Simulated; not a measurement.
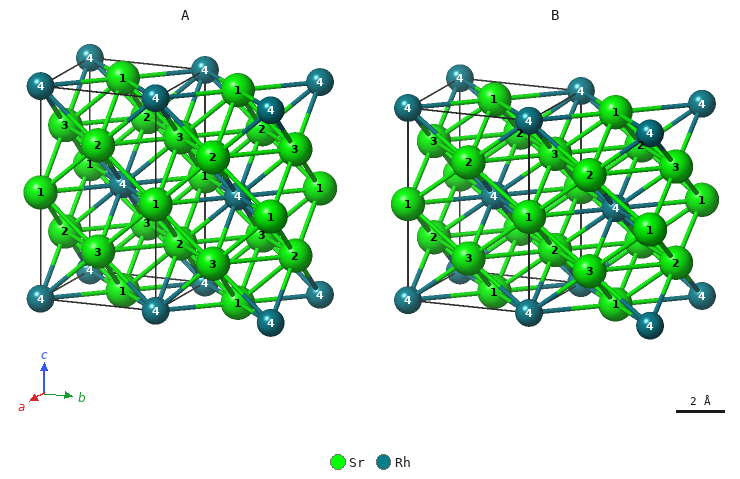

Two geometries of solid Sr$_{3}$Rh (built on the TiAl3 (D0_22)_139 type), drawn at one scale. One is the start of a relaxation, the other its converged end. A ball-and-stick model of the conventional cell (2 times the calculation's cell), repeated 1 × 2 × 1 with one cell outlined, seen slightly off an axis. Lengths and directions refer to the drawn axes.

The calculation used DFT PBE, scalar-relativistic, plane waves, PAW. Settings: plane-wave cutoff 420 eV; k-point mesh 12 × 12 × 12; occupations gaussian; smearing width 0.1 eV; no spin polarisation; cell and atoms relaxed; force threshold 0.01 eV/Å; at most 80 steps.

> Which of the two is the end point?

Structure B is the relaxed one. Case: TiAl3 (D0_22) type (I4/mmm, No. 139). The atoms keep their places relative to the cell (all moves are under 0.005 Å). The drawn cell changes as follows: a = b 5.312 → 5.589 Å (+5.2 %), c 9.306 → 8.415 Å (−9.6 %); the volume changes by +0.1 %. Among the contacts that change: Sr2–Sr3 3.756 → 3.952 Å, Sr1–Rh4 3.756 → 3.952 Å, Sr1–Sr2 3.531 → 3.498 Å, Sr2–Rh4 3.531 → 3.498 Å. The space group stays I4/mmm (No. 139). Over 9 accepted moves (11 points after the start) the energy falls by 3.3 meV per atom. All forces vanish by symmetry, so only the cell relaxes. The pressure goes from 0.25 to 0.00 GPa. The line search rejected the trial step at point 7 of the run, counted from 0. At 1 point the geometry stayed and the basis and grid were re-selected for the new cell (energy shift of less than 0.05 meV per atom at most each time). The run took 3 min on 1 thread of Intel(R) Xeon(R) 6975P-C (Granite Rapids), on a shared host, peak memory 0.77 GiB.
